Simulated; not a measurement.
## Zr2CO2 MXene bilayer, AA: dipole of the cell against applied field, fitted and tested on a withheld row

System: Zr2CO2 MXene bilayer, AA, 4 O, 4 Zr and 2 C in the cell. Cell as run: a = 3.313, b = 3.313, c = 28.432 Å, angles 90.0, 90.0, 120.0°, 10 atoms. From the study “Zr2CO2 MXene bilayer (AA) in a perpendicular field”.

Method: plane-wave DFT, LDA, built-in PAW; response to a field along the normal, atoms held. The program's warnings: xc potential rough in thin density. Semilocal functionals give gaps that are too small, and excitons are not included. The field series itself is without spin-orbit coupling.

The table, with one value held back:

```
applied field (V/Å)  dipole of the cell (e·Å)
              -0.05                   -0.0283
                  0                    0.0000
               0.05                         ?
                0.1                    0.0565
                0.2                    0.1131
                0.3                    0.1696
```

Fit the rows given and predict the dipole of the cell at applied field = 0.05 V/Å.

**Law.** In a weak field the induced dipole is proportional to the field, so the points should lie on a straight line whose intercept is the permanent dipole. In symbols, p = c0 + c1 F, with dipole of the cell in e·Å.

**Fit.** Least squares on 5 rows: the means are 0.11 for F and 0.06218 for the value; the sums about the means are Sxx = 0.082 and Sxy = 0.046366. So c1 = Sxy/Sxx = 0.565439 and c0 = 0.06218 − c1 × 0.11 = -1.8293e-5.

```
applied field (V/Å)  computed       fit  computed − fit
              -0.05   -0.0283  -0.02829        -0.00001
                  0    0.0000  -0.00002         0.00002
                0.1    0.0565   0.05653        -0.00003
                0.2    0.1131   0.11307         0.00003
                0.3    0.1696   0.16961        -0.00001
```

The slope, 0.565 e Å²/V, is the response of the cell; times 14.40 eV Å it is a polarisability volume α of 8.14 Å³. Over the cell's area of 9.506 Å², 4πα/A = 10.8 Å, which in a slab model is d (1 − 1/ε).

**Prediction.** At applied field = 0.05 V/Å the law predicts 0.02825 e·Å. The computed value is 0.0283 e·Å, within one unit of its last digit of the prediction. The row lies between fitted rows, so this is an interpolation. The miss is of the size of the rounding of the printed values.

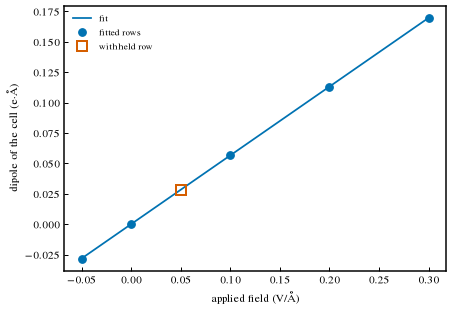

The rows, the fitted law and the withheld row.

Measured cost of this study's runs, whether or not they are used above (LDA, Zr2CO2, 10 atoms, k-mesh 18×18×1, cutoff 420 eV), all on 4 threads of AMD EPYC 9R14 (Zen 4), shared host:

| run | runs | wall time |
| --- | --- | --- |
| SCF, bands and DOS | 2 | 32 to 33 s each |
| SCF and bands | 4 | 18 to 19 s each |

[Logs are printed without paths, hosts, clocks, repeated set-up lines and the standing remarks that a program may print on its own settings, such as how far it seeks lower states.]

[Hosts, paths, dates, database ids (printed as entryN), source tags and the programs' standing remarks are cut or masked in the printed files.]

[Maps of the electrostatic potential energy from the program leave out the sawtooth potential of an applied field or a dipole correction, so their vacuum need not be flat; planar profiles and work functions include it.]
